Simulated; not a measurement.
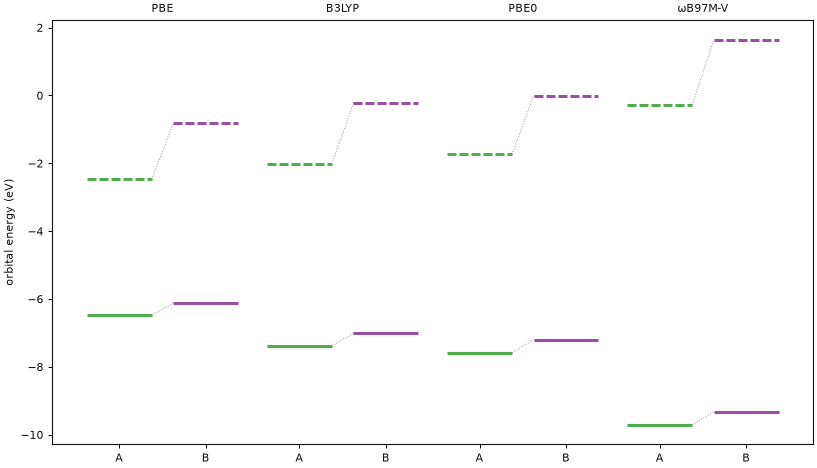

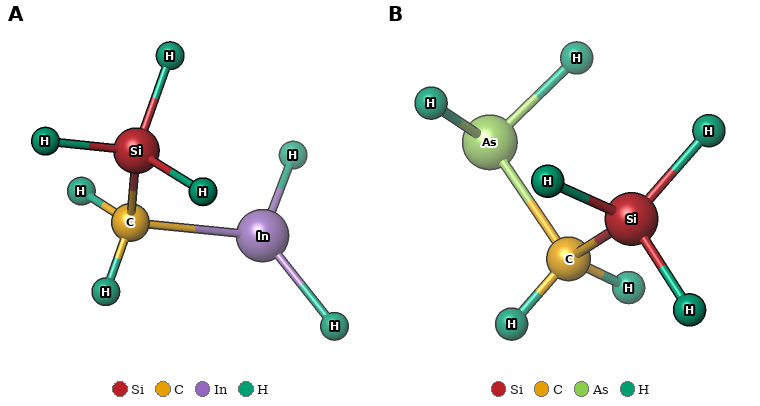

One change: A, CH₇InSi (SMILES [SiH3][CH2][InH2]), becomes B, CH₇AsSi (SMILES [SiH3]C[AsH2]). InH₂ on C is replaced by AsH₂. HOMO (solid) and LUMO (dashed) computed in def2-TZVPP at PBE0-D4/def2-TZVP geometries, both minima by their frequencies, gas phase. Empty levels above zero depend strongly on the basis.

Q: What does the change do to HOMO and LUMO?

A: PBE: the HOMO rises by 0.36 eV, the LUMO rises by 1.66 eV, and the separation goes from 4.00 to 5.31 eV. B3LYP: the HOMO rises by 0.37 eV, the LUMO rises by 1.79 eV, and the separation goes from 5.36 to 6.78 eV. PBE0: the HOMO rises by 0.39 eV, the LUMO rises by 1.73 eV, and the separation goes from 5.85 to 7.19 eV. ωB97M-V: the HOMO rises by 0.39 eV, the LUMO rises by 1.93 eV, and the separation goes from 9.43 to 10.96 eV.

Q: Do the functionals agree on the effect?

A: They agree on the direction for both levels; the HOMO shift lies between 0.36 and 0.39 eV and the LUMO shift between 1.66 and 1.93 eV, while the separations themselves differ by up to 5.7 eV between functionals.

Known limits of this run: core potentials past krypton; spin-orbit coupling is left out, and with In it can shift these values.
